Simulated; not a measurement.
# SiGeHO (doublet): inputs that go wrong

2 inputs are run for SiGeHO (doublet) as typed; the log has to tell whether the result can be used and what must change.

Computed with an electronic-structure code, Gaussian basis. Level: the settings change from run to run.

24 further runs of the same task are left out: 12 that didn't finish, 12 set aside as unsound or not needed. Runs told in other sessions of the task aren't counted.

## Step 1: What is computed

The geometry is a PBE0/def2-TZVP stationary point (not a proven minimum) of the parent state, kept for this charge and spin. No spin-orbit coupling is included. The filled d shell of Ge may be among the frozen orbitals whatever the setting's name suggests.

4 atoms, charge 0, spin multiplicity 2.

Atoms are counted from 1 here; the program's logs count them from 0.

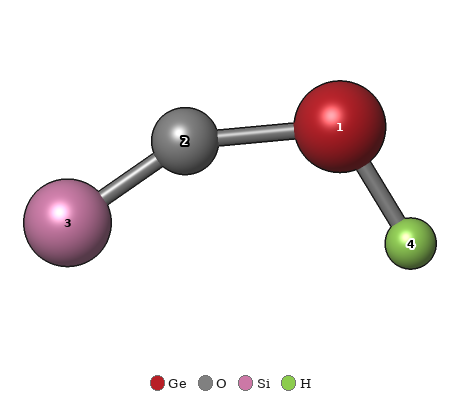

The geometry (germanium red, oxygen grey, silicon pink, hydrogen green); atoms are numbered from 1 in the order of the file.

## Step 2: Try 1

in.yaml

```yaml
crystal:
  periodic: [false, false, false]
  atoms:
    - {symbol: Ge, position_ang: [0.000000, 0.004847, 1.021232]}
    - {symbol: O, position_ang: [0.000000, -0.359730, -0.718378]}
    - {symbol: Si, position_ang: [0.000000, 0.137734, -2.282184]}
    - {symbol: H, position_ang: [0.000000, 1.522968, 1.396565]}
basis:
  gaussian: {orbitals: cc-pVDZ}
magnetization: {spin_polarized: false, initial_magnetization: 1}
hamiltonian: {pseudopotentials: {relativity: none}}
correlation: {method: fic_mrcisd_q, electrons: valence}
```

On the command line:

```
> dft run in.yaml --threads 1 --pin off --events-out ev --progress --plain --max-ram 2393MiB
```

Output:

```text
Error: this correlation method needs an active space: name one as the reference
```

It took 0.03 s on 1 thread of AMD EPYC 7R43, shared host.

Diagnosis: The run was refused. This method needs an active space and has none. Fix: add an active_space block.

## Step 3: Try 2

in.yaml

```yaml
crystal:
  periodic: [false, false, false]
  atoms:
    - {symbol: Ge, position_ang: [0.000000, 0.004847, 1.021232]}
    - {symbol: O, position_ang: [0.000000, -0.359730, -0.718378]}
    - {symbol: Si, position_ang: [0.000000, 0.137734, -2.282184]}
    - {symbol: H, position_ang: [0.000000, 1.522968, 1.396565]}
basis:
  gaussian: {orbitals: cc-pVDZ}
magnetization: {spin_polarized: false, initial_magnetization: 1}
correlation: {method: sc_nevpt2, electrons: outside_noble_gas, active_space: {window: {electrons: 3, orbitals: 3}, places: [1, 2]}}
```

Launched as before.

Output:

```text
Error: invalid value for `correlation.active_space`: name one of window, places and ras
```

It took 0.06 s on 1 thread of AMD EPYC 7R43, shared host.

Diagnosis: The run was refused. The active space is defined twice. To mend it, keep one definition.

## Step 4: Summary

```csv
try,level,ended,cause,time
1,'fic_mrcisd_q'/cc-pVDZ,refused,this method needs an active space and has none,0.03 s
2,"NEVPT2(3,3)/cc-pVDZ",refused,the active space is defined twice,0.06 s
```

2 refused.
